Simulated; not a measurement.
# Spectral function of the MXene Ti₃N₂S₂

The MXene sheet Ti₃N₂S₂, relaxed in the plane (a = 3.090 Å in the plane). On the left, the states along lines of the zone; on the right, cuts at fixed wave vector, each scaled to its own maximum. Calculated with the PBEsol functional (a plane-wave cutoff of 420 eV and 18 × 18 × 1 k-points). Zero is the Fermi level.

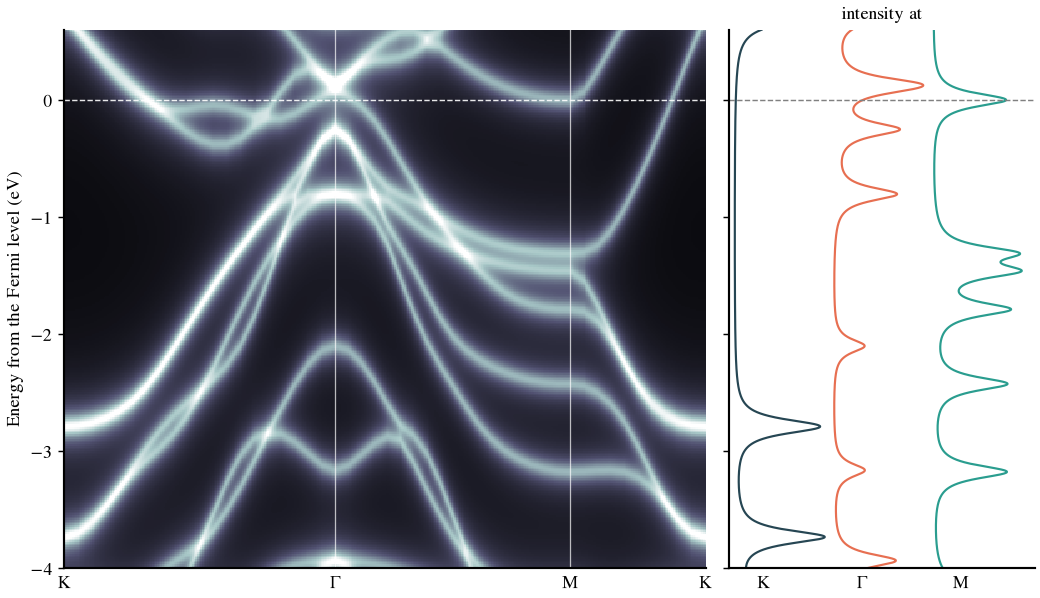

**At which energies does the curve at K peak, counting down from zero?** At −2.79 and −3.73 eV.

**Is this a metal or does it have a gap?** Bands cross the Fermi level on this path, so the sheet is a metal in this calculation.

For this picture levels are drawn 140 meV wide (full width at half height), and joined by number between the computed points, so a crossing can look like a narrow gap; bright means much weight. Kohn–Sham levels stand in for the energies that photoemission would measure, and matrix elements, which fade or hide some bands in a real spectrum, are left out. Photoemission itself sees only the part below zero. Spin–orbit coupling is left out.

Measured cost: 22 s on 8 threads of Arm Neoverse N1, shared host (SCF, states at listed k-points, fields at the nuclei and DOS, PBEsol, spin-polarised, Ti3S2N2, 7 atoms, k-mesh 18×18×1, cutoff 420 eV).
